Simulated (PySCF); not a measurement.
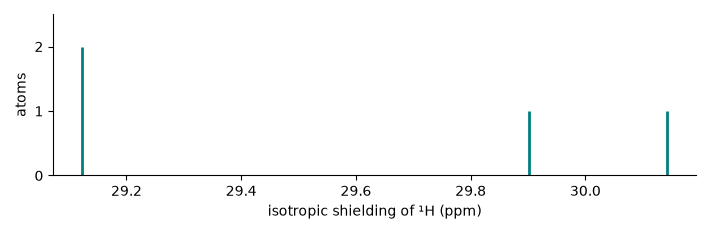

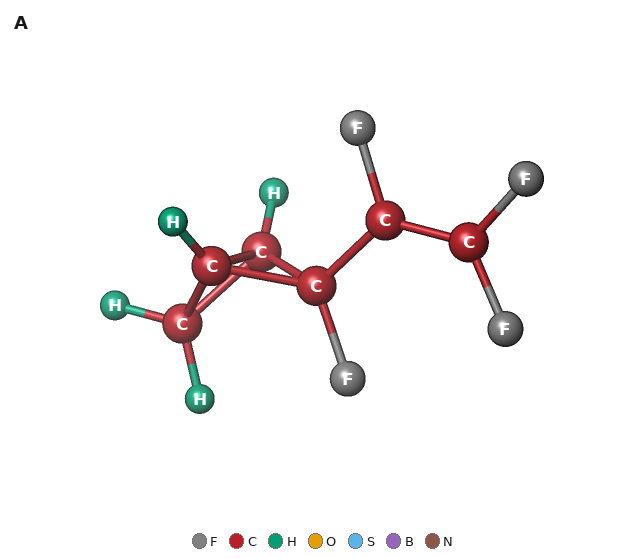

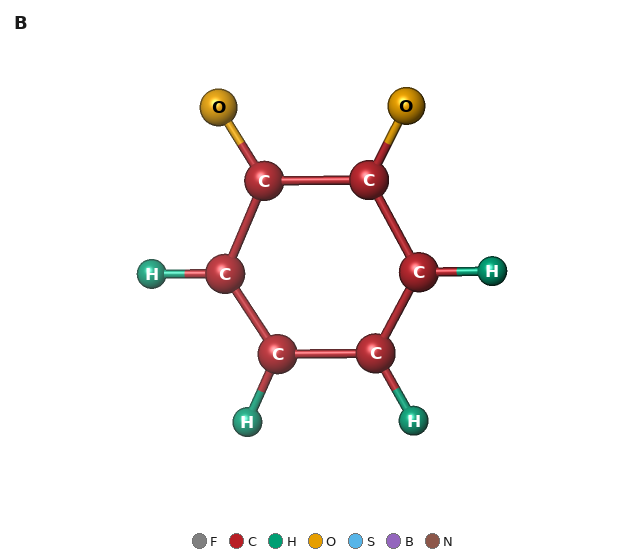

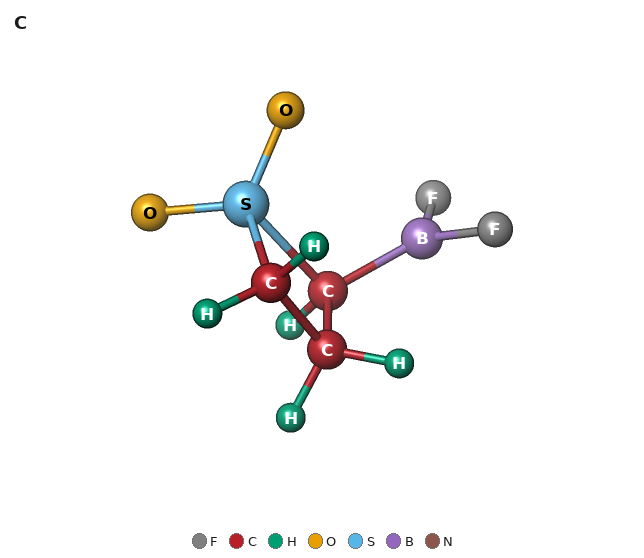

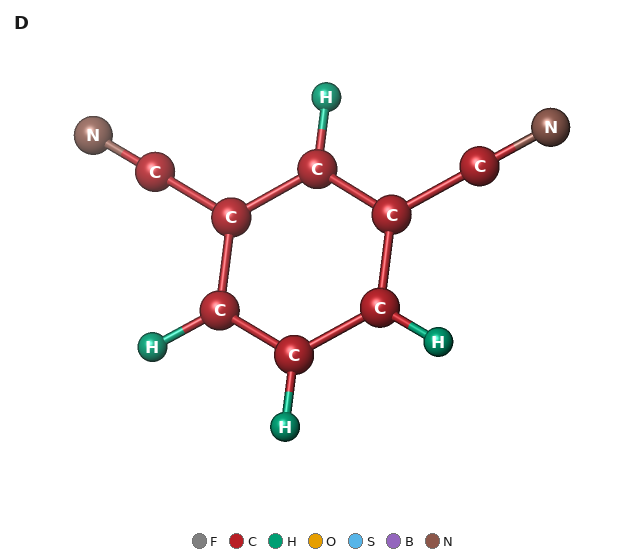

The sticks are computed shieldings of one of the molecules, for one fixed geometry (GFN2-xTB) with near-equal lines merged to their mean. Low shielding means a high chemical shift. Method: GIAO PBE0/pcSseg-1 NMR shielding, non-relativistic, gas phase (PySCF 2.14.0).

### Match the spectrum to a structure.

A, `FC(F)=C(F)[C@@]1(F)[C@@H]2C[C@@H]21`. Its 4 H atoms give lines at 29.12 (2 atoms), 29.90, 30.14 ppm.

The geometry is semi-empirical. Around B such bond lengths and angles can be off by a tenth of an ångström or more and by several degrees, and values that hang on the shape move with them.

Timing: 4 timed runs behind this (PBE0/pcSseg-1 NMR shielding; inputs of 12 to 14 atoms) needed 16 to 46 s of wall time each, on one thread of Arm Neoverse V1. The hosts were shared with other jobs, which can slow a run.
